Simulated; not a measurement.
# Ta2Sb: one candidate structure, part 2 of 4

Aim: relax Ta2Sb from this start, beta-cristobalite type (Fd-3m, No. 227), and see where it ends.

DFT PBE, scalar-relativistic, plane waves, PAW. Earlier steps stand in the parts before.

## (3) Coarse relaxation

The input, input.yaml:

```yaml
crystal:
  lattice:
    - [0.0, 4.3530082289, 4.3530082289]
    - [4.3530082289, 0.0, 4.3530082289]
    - [4.3530082289, 4.3530082289, 0.0]
  atoms:
    - { symbol: Ta, position: [0.625, 0.625, 0.625] }
    - { symbol: Ta, position: [0.125, 0.625, 0.625] }
    - { symbol: Ta, position: [0.625, 0.625, 0.125] }
    - { symbol: Ta, position: [0.625, 0.125, 0.625] }
    - { symbol: Sb, position: [0.5, 0.5, 0.5] }
    - { symbol: Sb, position: [0.75, 0.75, 0.75] }
basis:
  ecutwfc: 420
kpoints:
  mp_grid: { grid: [4, 4, 4] }
hamiltonian:
  xc: pbe
scf:
  occupations: { method: gaussian, width: 0.1 }
  lower_state_search: "off"
output:
  forces: true
  stress: true
  eigenvalues: true
relax:
  adjacent_minimum: "off"
  f_tol: 0.04
  max_steps: 70
  cell: { stress_tol: 0.4 }
```

Started as:

```bash
$ dft run input.yaml --threads 1 --pin off --max-ram 2560MiB --backend cpu --events-out ev --progress --plain --runs-dir out
```

What it wrote:

```text
Warning: RAYON_NUM_THREADS=1 ignored (pool sized by the plan → 1); use --threads N
Engine: dft, x86_64-unknown-linux-gnu
Pseudopotentials: kind: paw
Pseudopotential: Ta, paw, valence charge 13, recommended cutoff 420 eV (normal), Ta.paw
Pseudopotential: Sb, paw, valence charge 15, recommended cutoff 420 eV (normal), Sb.paw
Functional definition: PBE
  parameter kappa = 0.804
  parameter beta = 0.06672455060314922
  exchange = pbe_x(kappa = kappa, mu = beta*pi^2/3)
  correlation = pbe_c(beta = beta)
Crystal: 6 atoms, lattice volume = 164.968 Å³
Basis set: ecut = 420 eV, 3215 PW (Γ), exchange–correlation on 90×90×90 points (8 copies of the dense FFT grid, shifted against one another)
Bands: 50, of which v1, the nominal top of the filled ones, is band 41 counted from 1 (40 counted from 0)
Symmetry: 48 space group operations
Space group: Fd-3m (ITA 227), of the structure as read, at distance tolerance 5.5e-5 Å
k-points: 8 of 64
Non-local potential: Ta, projectors of the file, l = 0: 3, l = 1: 2, l = 2: 2, l = 3: 1
Non-local potential: Sb, projectors of the file, l = 0: 2, l = 1: 2, l = 2: 2, l = 3: 2
PAW form: soft (Blöchl's): semilocal exchange-correlation on the pseudo side does not see the compensation charge
PAW one-centre angular grid: Ta, 590 points (default); XC on 64 Gauss nodes
PAW one-centre angular grid: Sb, 590 points (default); XC on 64 Gauss nodes
Initial density: superposition of atomic densities (neutral atoms: chi_scale 0, normalization atom), corrected by the library's trained network
Initial wavefunctions: pseudopotential atomic-orbital guess
Functional: x = pbe(κ = 0.804, μ = 0.2195149727645171), c = pbe(β = 0.06672455060314922)
SCF iter   1: F=—  HF=-52609.112619 eV  |F-HF|=—  |Δ(HF+E_count)|=         —  Δρ=2.30e-2  dr2=8.08e-1  ethr=1.77e-3  ⟨swp⟩=7.1  Hψ=1797  notcnv=0
preconditioner: auto → LDOS  [metal: Δε(μ)=0.068 eV  Ē_g=5.186 eV  σ=0.100 eV  W_gap=0.36  n_scr=50 (ndim 8)  ℏωp=15.8 eV  f_vac=0.242  D(μ)=6.97/eV (n_scr^D=58)  β→1.0]
SCF iter   2: F=—  HF=-52608.887769 eV  |F-HF|=—  |Δ(HF+E_count)|=   2.25e-1  Δρ=9.09e-3  dr2=6.82e-2  ethr=9.85e-4  ⟨swp⟩=2.8  Hψ=736  notcnv=0  defer=21
SCF iter   3: F=—  HF=-52608.883302 eV  |F-HF|=—  |Δ(HF+E_count)|=   4.47e-3  Δρ=3.16e-3  dr2=2.09e-2  ethr=8.32e-5  ⟨swp⟩=2.0  Hψ=744  notcnv=0  defer=21
SCF iter   4: F=—  HF=-52608.878495 eV  |F-HF|=—  |Δ(HF+E_count)|=   4.81e-3  Δρ=1.42e-3  dr2=3.22e-3  ethr=2.55e-5  ⟨swp⟩=2.2  Hψ=511  notcnv=0  defer=21
SCF iter   5: F=—  HF=-52608.877567 eV  |F-HF|=—  |Δ(HF+E_count)|=   9.28e-4  Δρ=2.39e-4  dr2=9.95e-5  ethr=3.93e-6  ⟨swp⟩=2.0  Hψ=577  notcnv=0  defer=21
SCF iter   6: F=—  HF=-52608.877659 eV  |F-HF|=—  |Δ(HF+E_count)|=   9.18e-5  Δρ=3.99e-5  dr2=2.51e-6  ethr=1.21e-7  ⟨swp⟩=2.1  Hψ=684  notcnv=0  defer=21
SCF iter   7: F=-52608.877659 eV  HF=-52608.877659 eV  |F-HF|=1.40e-8  |Δ(HF+E_count)|=   3.56e-7  Δρ=5.63e-6  dr2=4.58e-8  ethr=1.22e-10  ⟨swp⟩=10.9  Hψ=2295  notcnv=0
SCF 1 converged in 7 iterations: F = -52608.877659 eV  dr2 = 4.58e-8
relax step   1: F+E_penalty+E_count = -52608.87765871 eV  Δ(F+E_penalty+E_count) = +0.000e0 eV  max|allowed force component| = 6.168e-17 eV/Å  Δτ_max = 0.0000 Å  P = +176.073 GPa  Ω = 164.968 Å³  (7 SCF iters, dr2 threshold 1.00e-7 eV, accepted)
Crystal: 6 atoms, lattice volume = 190.289 Å³
Basis set: ecut = 420 eV, 3719 PW (Γ), exchange–correlation on 90×90×90 points (8 copies of the dense FFT grid, shifted against one another)
Initial density: handed on by an earlier stage of this run
Initial wavefunctions: those handed on with the density
iter 1 solved again at ethr=1.12e-3 eV; its pass at ethr=3.10e-3 eV (dr2=9.19e-1 eV) is discarded
SCF iter   1: F=—  HF=-52631.415535 eV  |F-HF|=—  |Δ(HF+E_count)|=         —  Δρ=1.45e-2  dr2=9.07e-1  ethr=1.12e-3  ⟨swp⟩=1.0  Hψ=2218  notcnv=0
preconditioner: auto → LDOS  [insulator: Δε(μ)=0.161 eV  Ē_g=4.809 eV  σ=0.100 eV  W_gap=0.69  n_scr=50 (ndim 8)  ℏωp=14.7 eV  f_vac=0.263  D(μ)=4.11/eV (n_scr^D=26)  ε∞_Penn≈10.4  β→1.0]
SCF iter   2: F=—  HF=-52631.180701 eV  |F-HF|=—  |Δ(HF+E_count)|=   2.35e-1  Δρ=6.61e-3  dr2=7.82e-2  ethr=1.11e-3  ⟨swp⟩=4.4  Hψ=927  notcnv=0
SCF iter   3: F=—  HF=-52631.177760 eV  |F-HF|=—  |Δ(HF+E_count)|=   2.94e-3  Δρ=2.07e-3  dr2=1.14e-2  ethr=9.53e-5  ⟨swp⟩=2.1  Hψ=816  notcnv=0  defer=16
SCF iter   4: F=—  HF=-52631.175532 eV  |F-HF|=—  |Δ(HF+E_count)|=   2.23e-3  Δρ=4.87e-4  dr2=8.17e-4  ethr=1.38e-5  ⟨swp⟩=2.0  Hψ=470  notcnv=0  defer=16
SCF iter   5: F=—  HF=-52631.175463 eV  |F-HF|=—  |Δ(HF+E_count)|=   6.95e-5  Δρ=7.00e-5  dr2=8.00e-6  ethr=9.97e-7  ⟨swp⟩=2.1  Hψ=492  notcnv=0  defer=16
SCF iter   6: F=—  HF=-52631.175585 eV  |F-HF|=—  |Δ(HF+E_count)|=   1.22e-4  Δρ=1.13e-5  dr2=2.32e-7  ethr=7.32e-10  ⟨swp⟩=11.9  Hψ=2079  notcnv=0
SCF iter   7: F=-52631.175585 eV  HF=-52631.175585 eV  |F-HF|=1.59e-9  |Δ(HF+E_count)|=   6.23e-8  Δρ=2.25e-6  dr2=6.85e-9  ethr=2.83e-10  ⟨swp⟩=3.0  Hψ=1486  notcnv=0
SCF 2 converged in 7 iterations: F = -52631.175585 eV  dr2 = 6.85e-9
relax step   2: F+E_penalty+E_count = -52631.17558533 eV  Δ(F+E_penalty+E_count) = -2.230e1 eV  max|allowed force component| = 1.156e-17 eV/Å  Δτ_max = 0.0000 Å  P = +112.170 GPa  Ω = 190.289 Å³  energy of the carried Pulay correction = -2.876e-2 eV  (7 SCF iters, dr2 threshold 6.00e-7 eV, accepted)
Crystal: 6 atoms, lattice volume = 218.078 Å³
Basis set: ecut = 420 eV, 4279 PW (Γ), exchange–correlation on 90×90×90 points (8 copies of the dense FFT grid, shifted against one another)
iter 1 solved again at ethr=7.76e-4 eV; its pass at ethr=3.10e-3 eV (dr2=6.36e-1 eV) is discarded
SCF iter   1: F=—  HF=-52646.894568 eV  |F-HF|=—  |Δ(HF+E_count)|=         —  Δρ=1.13e-2  dr2=6.25e-1  ethr=7.76e-4  ⟨swp⟩=1.0  Hψ=2173  notcnv=0
preconditioner: auto → LDOS  [insulator: Δε(μ)=0.125 eV  Ē_g=4.554 eV  σ=0.100 eV  W_gap=0.60  n_scr=58 (ndim 8)  ℏωp=13.8 eV  f_vac=0.284  D(μ)=4.86/eV (n_scr^D=26)  ε∞_Penn≈10.1  β→1.0]
SCF iter   2: F=—  HF=-52646.733036 eV  |F-HF|=—  |Δ(HF+E_count)|=   1.62e-1  Δρ=5.59e-3  dr2=5.43e-2  ethr=7.63e-4  ⟨swp⟩=3.4  Hψ=644  notcnv=0
SCF iter   3: F=—  HF=-52646.733627 eV  |F-HF|=—  |Δ(HF+E_count)|=   5.92e-4  Δρ=1.95e-3  dr2=1.24e-2  ethr=6.62e-5  ⟨swp⟩=2.1  Hψ=808  notcnv=0  defer=2
SCF iter   4: F=—  HF=-52646.731195 eV  |F-HF|=—  |Δ(HF+E_count)|=   2.43e-3  Δρ=5.87e-4  dr2=1.46e-3  ethr=1.52e-5  ⟨swp⟩=2.0  Hψ=471  notcnv=0  defer=2
SCF iter   5: F=—  HF=-52646.730901 eV  |F-HF|=—  |Δ(HF+E_count)|=   2.94e-4  Δρ=9.33e-5  dr2=2.81e-5  ethr=1.78e-6  ⟨swp⟩=2.0  Hψ=490  notcnv=0  defer=2
SCF iter   6: F=—  HF=-52646.731025 eV  |F-HF|=—  |Δ(HF+E_count)|=   1.24e-4  Δρ=1.32e-5  dr2=5.26e-7  ethr=7.32e-10  ⟨swp⟩=8.6  Hψ=2237  notcnv=0
SCF iter   7: F=-52646.731025 eV  HF=-52646.731025 eV  |F-HF|=4.99e-9  |Δ(HF+E_count)|=   3.35e-8  Δρ=2.17e-6  dr2=1.04e-8  ethr=6.42e-10  ⟨swp⟩=2.1  Hψ=1553  notcnv=0
SCF 3 converged in 7 iterations: F = -52646.731025 eV  dr2 = 1.04e-8
relax step   3: F+E_penalty+E_count = -52646.73102453 eV  Δ(F+E_penalty+E_count) = -1.556e1 eV  max|allowed force component| = 9.155e-18 eV/Å  Δτ_max = 0.0000 Å  P = +71.082 GPa  Ω = 218.078 Å³  energy of the carried Pulay correction = -5.599e-2 eV  (7 SCF iters, dr2 threshold 6.00e-7 eV, accepted)
[... from here on, the SCF cycles and remarks between the steps are left out ...]
relax step   4: F+E_penalty+E_count = -52657.62663422 eV  Δ(F+E_penalty+E_count) = -1.090e1 eV  max|allowed force component| = 3.431e-17 eV/Å  Δτ_max = 0.0000 Å  P = +43.434 GPa  Ω = 249.262 Å³  energy of the carried Pulay correction = -8.228e-2 eV  (7 SCF iters, dr2 threshold 6.00e-7 eV, accepted)
relax step   5: F+E_penalty+E_count = -52664.67794339 eV  Δ(F+E_penalty+E_count) = -7.051e0 eV  max|allowed force component| = 8.442e-17 eV/Å  Δτ_max = 0.0000 Å  P = +24.552 GPa  Ω = 283.286 Å³  energy of the carried Pulay correction = -1.069e-1 eV  (7 SCF iters, dr2 threshold 6.00e-7 eV, accepted)
relax step   6: F+E_penalty+E_count = -52668.60132737 eV  Δ(F+E_penalty+E_count) = -3.923e0 eV  max|allowed force component| = 5.320e-17 eV/Å  Δτ_max = 0.0000 Å  P = +10.338 GPa  Ω = 320.273 Å³  energy of the carried Pulay correction = -1.300e-1 eV  (7 SCF iters, dr2 threshold 6.00e-7 eV, accepted)
relax step   7: F+E_penalty+E_count = -52669.62569982 eV  Δ(F+E_penalty+E_count) = -1.024e0 eV  max|allowed force component| = 5.898e-17 eV/Å  Δτ_max = 0.0000 Å  P = -0.163 GPa  Ω = 353.781 Å³  energy of the carried Pulay correction = -1.482e-1 eV  (7 SCF iters, dr2 threshold 6.00e-7 eV, accepted)
relax step   8: F+E_penalty+E_count = -52672.12988534 eV  Δ(F+E_penalty+E_count) = -2.504e0 eV  max|allowed force component| = 6.708e-17 eV/Å  Δτ_max = 0.0000 Å  P = +8.633 GPa  Ω = 353.781 Å³  stress off target by 8.63e0 GPa  SCF on the basis re-selected at this cell (its energy is not comparable with the rows above)  (9 SCF iters)
relax step   9: F+E_penalty+E_count = -52673.40827469 eV  Δ(F+E_penalty+E_count) = -1.278e0 eV  max|allowed force component| = 5.358e-17 eV/Å  Δτ_max = 0.0000 Å  P = +4.778 GPa  Ω = 385.045 Å³  energy of the carried Pulay correction = -4.642e-3 eV  (7 SCF iters, dr2 threshold 6.00e-7 eV, accepted)
relax step  10: F+E_penalty+E_count = -52674.19682169 eV  Δ(F+E_penalty+E_count) = -7.885e-1 eV  max|allowed force component| = 2.467e-17 eV/Å  Δτ_max = 0.0000 Å  P = +1.442 GPa  Ω = 428.219 Å³  energy of the carried Pulay correction = -1.435e-2 eV  (8 SCF iters, dr2 threshold 6.00e-7 eV, accepted)
relax step  11: F+E_penalty+E_count = -52674.31237234 eV  Δ(F+E_penalty+E_count) = -1.156e-1 eV  max|allowed force component| = 2.082e-17 eV/Å  Δτ_max = 0.0000 Å  P = -0.107 GPa  Ω = 459.956 Å³  energy of the carried Pulay correction = -2.133e-2 eV  (7 SCF iters, dr2 threshold 6.00e-7 eV, accepted)
Basis set: ecut = 420 eV, 9089 PW (Γ), exchange–correlation on 120×120×120 points (8 copies of the dense FFT grid, shifted against one another)
iter 1 solved again at ethr=1.54e-6 eV; its pass at ethr=3.10e-3 eV (dr2=1.27e-3 eV) is discarded
SCF iter   1: F=—  HF=-52674.321851 eV  |F-HF|=—  |Δ(HF+E_count)|=         —  Δρ=4.05e-4  dr2=1.04e-4  ethr=1.54e-6  ⟨swp⟩=3.9  Hψ=2548  notcnv=0
preconditioner: auto → LDOS  [metal: Δε(μ)=0.011 eV  Ē_g=3.052 eV  σ=0.100 eV  W_gap=0.06  n_scr=58 (ndim 8)  ℏωp=9.5 eV  f_vac=0.415  D(μ)=23.82/eV (n_scr^D=228)  β→1.0]
SCF iter   2: F=—  HF=-52674.333032 eV  |F-HF|=—  |Δ(HF+E_count)|=   1.12e-2  Δρ=4.45e-5  dr2=1.52e-5  ethr=1.27e-7  ⟨swp⟩=4.2  Hψ=870  notcnv=0
SCF iter   3: F=—  HF=-52674.333001 eV  |F-HF|=—  |Δ(HF+E_count)|=   3.09e-5  Δρ=2.30e-5  dr2=3.14e-6  ethr=1.85e-8  ⟨swp⟩=2.0  Hψ=608  notcnv=0
SCF iter   4: F=—  HF=-52674.333273 eV  |F-HF|=—  |Δ(HF+E_count)|=   2.71e-4  Δρ=1.26e-5  dr2=1.19e-6  ethr=3.83e-9  ⟨swp⟩=2.1  Hψ=607  notcnv=0
SCF iter   5: F=—  HF=-52674.333273 eV  |F-HF|=—  |Δ(HF+E_count)|=   2.15e-7  Δρ=3.58e-6  dr2=9.63e-8  ethr=1.45e-9  ⟨swp⟩=2.0  Hψ=487  notcnv=0
SCF iter   6: F=—  HF=-52674.333273 eV  |F-HF|=—  |Δ(HF+E_count)|=   1.22e-8  Δρ=1.07e-6  dr2=1.63e-8  ethr=1.17e-10  ⟨swp⟩=2.0  Hψ=604  notcnv=0
SCF iter   7: F=-52674.333273 eV  HF=-52674.333273 eV  |F-HF|=6.69e-10  |Δ(HF+E_count)|=   4.51e-9  Δρ=3.87e-7  dr2=2.13e-9  ethr=4.68e-12  ⟨swp⟩=6.5  Hψ=1488  notcnv=0
SCF 12 converged in 7 iterations: F = -52674.333273 eV  dr2 = 2.13e-9
relax step  12: F+E_penalty+E_count = -52674.33327306 eV  Δ(F+E_penalty+E_count) = -2.090e-2 eV  max|allowed force component| = 1.619e-17 eV/Å  Δτ_max = 0.0000 Å  P = -0.078 GPa  Ω = 459.956 Å³  stress off target by 7.83e-2 GPa  SCF on the basis re-selected at this cell (its energy is not comparable with the rows above)  (7 SCF iters)
basis re-selected at this cell: Δ(F+E_penalty+E_count) = -2.090e-2 eV, ΔP = +0.029 GPa vs the last step (what re-selecting the basis moved, of the pressure what is left beyond the Pulay correction that the steps carried, after the strain that the cell walked since its last selection, with what the two solves' SCF thresholds leave and, on support functions, any second-order correction that the steps lacked; it is no measure of the basis error at this ecutwfc). The dense FFT grid was sized anew with the basis: this SCF ran on 60×60×60 points, the steps before it on 54×54×54, so part of this shift can come from that change (see relax.cell in the input reference). This SCF's stress stands 7.83e-2 GPa from its target on what of the cell is left free (relax.cell.stress_tol is 4.00e-1 GPa) and its largest allowed force component is 1.62e-17 eV/Å (relax.f_tol is 4.00e-2 eV/Å): within both
SCF converged after 7 iterations
Free energy (F): -52674.333273 eV
Harris-Foulkes:  -52674.333273 eV  (|F-HF|=6.69e-10)
Internal energy: -52674.213993 eV  (E = F + TS)
E sigma→0 (E₀):  -52674.273633 eV
Entropy (-TS):   -0.119280 eV (-19.880 meV/atom)
Fermi energy:    1.319091 eV
--- Per-component energies (eV) ---
  E_band       = -1946.593220
  E_kinetic    = 1856.464672
  E_local      = -14440.456321  (includes V_loc(G=0)·N_el)
  E_nonlocal   = 786.299267
  E_hartree    = 6135.447167
  E_xc         = -1128.694731
  E_vxc        = -979.015755  (∫ρ·V_xc dr)
  E_paw        = -42737.331987  (= ΣΔE_a)
  E_vpaw       = -1440.775528  (= ΣTr[D̂ρ^β])
  E_aug_tail   = 0.000572  (compensation charges beyond the density's cutoff)
  E_ewald      = -3145.942633
  E_smearing   = -0.119280  (= −TS)
  E_closure    = -0.000000  (closes the sum)
  Σ components = -52674.333273   (vs F -52674.333273, Δ=0.00e0)
--- Forces (eV/Å), atoms counted from 1 ---
  atom   1  Ta     0.00000000    -0.00000000    -0.00000000
  atom   2  Ta    -0.00000000    -0.00000000    -0.00000000
  atom   3  Ta     0.00000000    -0.00000000     0.00000000
  atom   4  Ta    -0.00000000    -0.00000000     0.00000000
  atom   5  Sb    -0.00000000     0.00000000     0.00000000
  atom   6  Sb     0.00000000    -0.00000000    -0.00000000
  max |Σ_I F_I| component: 1.16e-17 eV/Å
--- Stress (GPa, compression-positive) ---
       -0.078310       0.000000       0.000000
        0.000000      -0.078310       0.000000
        0.000000       0.000000      -0.078310
  P = ⅓ Tr σ = -0.0783 GPa (-0.783 kbar)
--- Band table (eV; the first three rows and the last of 8) ---
  k-point 0: bands = ["-67.6634", "-67.6632", "-67.6632", "-67.6632", "-34.2709", "-34.2709", "-34.2696", "-34.2696", "-34.2696", "-34.2660", "-34.2660", "-34.2660", "-33.8548", "-33.8484", "-33.8484", "-33.8484", "-27.2314", "-27.2314", "-27.2314", "-27.1920", "-27.1920", "-27.1920", "-27.1806", "-27.1806", "-27.1763", "-27.1763", "-8.9738", "-7.6561", "-2.9486", "-2.9486", "-2.9486", "-0.3985", "-0.3985", "-0.3985", "-0.0108", "0.7214", "0.7214", "1.0333", "1.0333", "1.0333", "1.2328", "1.2328", "1.2328", "1.8066", "1.8066", "1.8066", "1.8672", "1.8672", "1.9212", "1.9212"]
  k-point 1: bands = ["-67.6634", "-67.6632", "-67.6632", "-67.6632", "-34.2706", "-34.2706", "-34.2696", "-34.2693", "-34.2693", "-34.2666", "-34.2666", "-34.2660", "-33.8541", "-33.8491", "-33.8484", "-33.8484", "-27.2311", "-27.2311", "-27.2270", "-27.1965", "-27.1923", "-27.1923", "-27.1801", "-27.1801", "-27.1768", "-27.1768", "-8.8654", "-7.8386", "-2.9015", "-2.9015", "-2.6301", "-0.9296", "-0.6434", "-0.6434", "0.1423", "0.8390", "0.8390", "0.9781", "1.0767", "1.0767", "1.3085", "1.3085", "1.3503", "1.7348", "1.7348", "1.8035", "1.8424", "1.8424", "1.9690", "1.9690"]
  k-point 2: bands = ["-67.6633", "-67.6632", "-67.6632", "-67.6632", "-34.2704", "-34.2704", "-34.2696", "-34.2686", "-34.2686", "-34.2675", "-34.2675", "-34.2660", "-33.8532", "-33.8500", "-33.8484", "-33.8484", "-27.2308", "-27.2308", "-27.2205", "-27.2030", "-27.1926", "-27.1926", "-27.1795", "-27.1795", "-27.1773", "-27.1773", "-8.7072", "-8.0661", "-2.8496", "-2.8496", "-2.0423", "-1.6269", "-0.8462", "-0.8462", "0.3109", "0.8595", "0.9183", "0.9183", "1.1484", "1.1484", "1.3252", "1.3931", "1.3931", "1.5216", "1.5216", "1.8004", "1.8377", "1.8377", "2.0279", "2.0279"]
  k-point 7: bands = ["-67.6633", "-67.6633", "-67.6632", "-67.6632", "-34.2701", "-34.2701", "-34.2692", "-34.2692", "-34.2680", "-34.2680", "-34.2671", "-34.2671", "-33.8516", "-33.8516", "-33.8484", "-33.8484", "-27.2303", "-27.2303", "-27.2118", "-27.2118", "-27.1931", "-27.1931", "-27.1784", "-27.1784", "-27.1784", "-27.1784", "-8.4088", "-8.4088", "-2.7474", "-2.7474", "-1.7495", "-1.7495", "-1.1580", "-1.1580", "0.6214", "0.6214", "1.0867", "1.0867", "1.2193", "1.2193", "1.2345", "1.2345", "1.5596", "1.5596", "1.5980", "1.5980", "1.6256", "1.6256", "1.8160", "1.8160"]
--- Relaxed structure (10 steps of the walk, 10 accepted, 2 SCFs on fresh bases) ---
  F+E_penalty+E_count = -52674.33327306 eV   max|allowed force component| = 1.619e-17 eV/Å   (the final SCF, on the basis selected at the relaxed cell)
  cell:  # Å, volume = 459.9558 Å³
    - [3.200530869938619e-33, 6.126729281521083, 6.126729281521083]
    - [6.126729281521083, -2.0429260362151543e-33, 6.126729281521083]
    - [6.126729281521083, 6.126729281521083, -3.597014194472231e-33]
  atoms:
    - { symbol: Ta, position: [0.625, 0.625, 0.625] }
    - { symbol: Ta, position: [0.1250000000000001, 0.625, 0.625] }
    - { symbol: Ta, position: [0.625, 0.625, 0.1250000000000001] }
    - { symbol: Ta, position: [0.625, 0.1250000000000001, 0.625] }
    - { symbol: Sb, position: [0.5, 0.5, 0.5] }
    - { symbol: Sb, position: [0.75, 0.75, 0.75] }
```

Run time: 50 s. Hardware: 1 thread of Intel Xeon 6975P-C (Granite Rapids), shared host; peak memory 0.72 GiB.

Step by step:

| step | E - E(step 1) (eV/cell) | largest force component (eV/Å) | pressure (GPa) | volume (Å³) |
| --- | --- | --- | --- | --- |
| 1 | 0.0000 | 0.0000 | 176.07 | 164.97 |
| 2 | -22.2979 | 0.0000 | 112.17 | 190.29 |
| 3 | -37.8534 | 0.0000 | 71.08 | 218.08 |
| 4 | -48.7490 | 0.0000 | 43.43 | 249.26 |
| 5 | -55.8003 | 0.0000 | 24.55 | 283.29 |
| 6 | -59.7237 | 0.0000 | 10.34 | 320.27 |
| 7 | -60.7480 | 0.0000 | -0.16 | 353.78 |
| 8 | -63.2522 | 0.0000 | 8.63 | 353.78 |
| 9 | -64.5306 | 0.0000 | 4.78 | 385.05 |
| 10 | -65.3192 | 0.0000 | 1.44 | 428.22 |
| 11 | -65.4347 | 0.0000 | -0.11 | 459.96 |
| 12 | -65.4556 | 0.0000 | -0.08 | 459.96 |

Step 1 is the start. Steps 8, 12 each repeat the geometry before them on a plane-wave basis chosen anew, so the energy can jump there without any move.

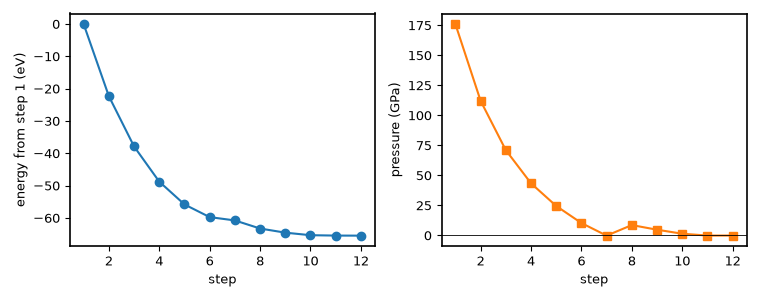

Energy and pressure along the relaxation.

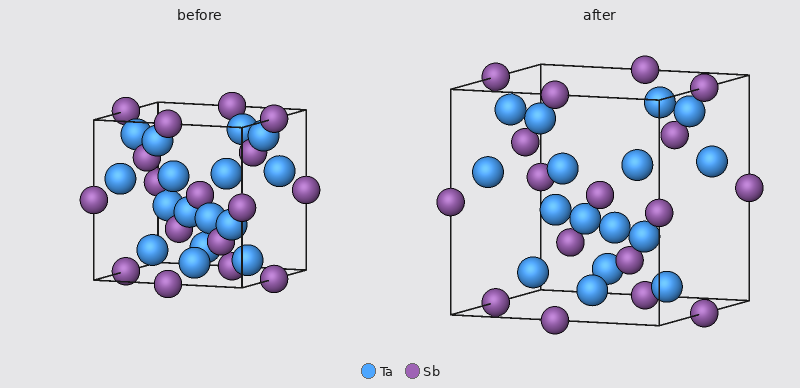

Before and after, at one scale.

Lengths and angles in the start's conventional setting:

|  | before | after | change |
| --- | --- | --- | --- |
| a (Å) | 8.706 | 12.253 | +40.7 % |
| b (Å) | 8.706 | 12.253 | +40.7 % |
| c (Å) | 8.706 | 12.253 | +40.7 % |
| volume (Å³/atom) | 27.49 | 76.66 | +178.8 % |
| shortest distance (Å) | 1.885 | 2.653 | +40.7 % |
| space group (0.01 Å) | Fd-3m | Fd-3m | same |

Forces and stress were held to the start's 48 operations: a distortion of lower symmetry was not tested.

(Part 2 of 4 ends here.)
